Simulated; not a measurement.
## Electronic structure of C$_{2}$H$_{8}$S$_{2}$Si (SMILES [SiH3]CSCS) in real space

```yaml
atoms:
  - { symbol: Si, position_ang: [-1.6276, -0.8034, -0.8078] }
  - { symbol: C, position_ang: [0.2195, -1.2890, -0.6105] }
  - { symbol: S, position_ang: [1.3795, 0.2187, -0.6905] }
  - { symbol: C, position_ang: [1.1247, 0.8401, 1.0762] }
  - { symbol: S, position_ang: [1.7064, 2.6104, 1.2729] }
  - { symbol: H, position_ang: [-1.9897, 0.2559, 0.1966] }
  - { symbol: H, position_ang: [-1.8576, -0.2683, -2.1897] }
  - { symbol: H, position_ang: [-2.5149, -1.9994, -0.5786] }
  - { symbol: H, position_ang: [0.5363, -1.9305, -1.4403] }
  - { symbol: H, position_ang: [0.4203, -1.8330, 0.3197] }
  - { symbol: H, position_ang: [0.0666, 0.7541, 1.3339] }
  - { symbol: H, position_ang: [1.7355, 0.2559, 1.7672] }
  - { symbol: H, position_ang: [0.8214, 3.1537, 0.3656] }
```

Method: RKS r2SCAN-D4/6-31G.

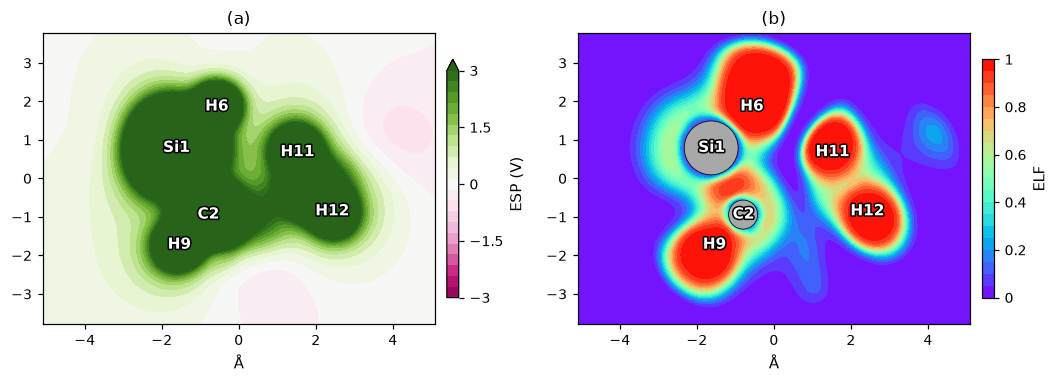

Figure 1. (a) electrostatic potential; (b) electron localisation function on the plane of atoms C2, Si1 and H6. Grey discs cover the atomic cores in the ELF map.

> Interpret the plot.

- The section cuts through Si, C and H sites.
- C–Si (1.92 Å): the ELF peaks at about 0.95 between the atoms, as expected for a shared electron pair.
- C–H (1.10 Å): the ELF climbs to about 1 towards the hydrogen, as it does in any bond to H (a covalent bond by its length).
- Si–H (1.50 Å): the ELF climbs to about 1 towards the hydrogen.
- In this plane, outside the dense part of the molecule, the potential is most negative (−0.5 V) near S5, which lies off the plane.

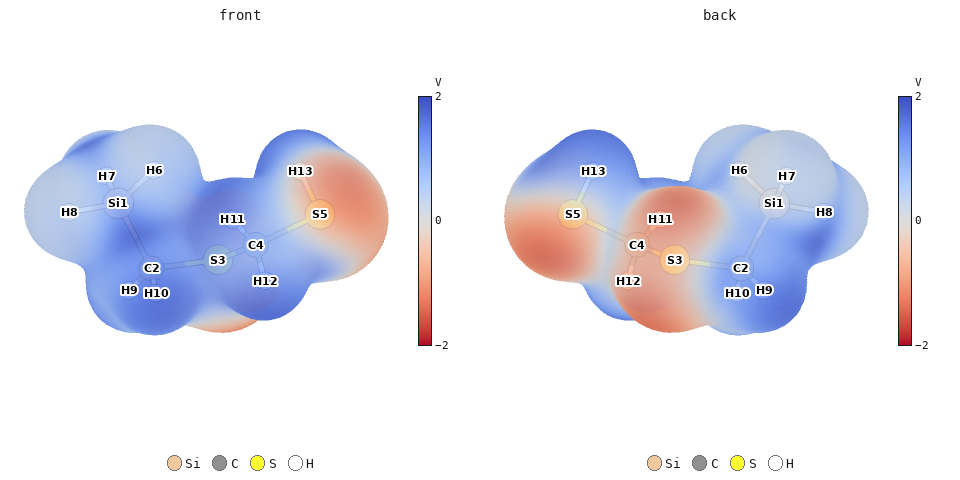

Figure 2. The electrostatic potential painted on the density surface at 0.004 e/bohr³, seen from the front and from behind; the colour scale runs from red (negative) to blue (positive).

> Where is the surface potential most negative and most positive?

The most negative region (about −1.3 V, or −30 kcal/mol for a unit charge) lies over S3 and S5, the most positive (about +1.7 V, or +39 kcal/mol for a unit charge) over Si1, H9, H10 and H12.

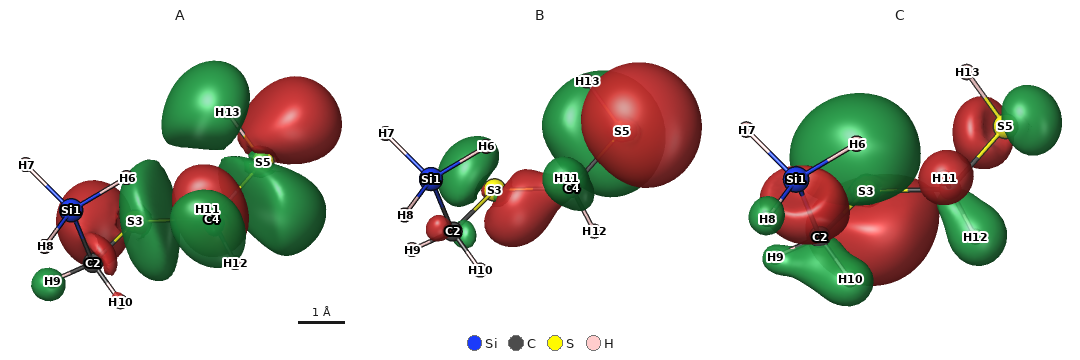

Figure 3. Three frontier orbitals at ±0.08 Å⁻³ᐟ² (green and red are the two phases), in no order.

> Order the three orbitals by energy and name them.

B is the HOMO−1 (−6.19 eV). Its weight (Hirshfeld) is mainly on S5 (about 80 %) and S3 (about 10 %); largely a lone pair of S5. C is the HOMO (−5.60 eV). It lies mainly on S3 (about 70 %); largely a lone pair of S3. A is the LUMO (−0.41 eV). It lies mainly on S5 (about 40 %), C4 (about 25 %), S3 (about 20 %) and H13 (about 10 %).

> What is the HOMO–LUMO gap?

5.19 eV between the orbital energies.

Timing: the r2SCAN-D4/6-31G relaxation behind this (13 atoms in its input) took 75 s on one thread of Intel Xeon 6975P-C (Granite Rapids), with a peak memory of 0.19 GiB. The command was `dft run input.yaml --threads 1 --pin off --max-ram 2048MiB --backend cpu --events-out ev --progress --plain --runs-dir out`. The host was shared with other jobs. The program was a development build.
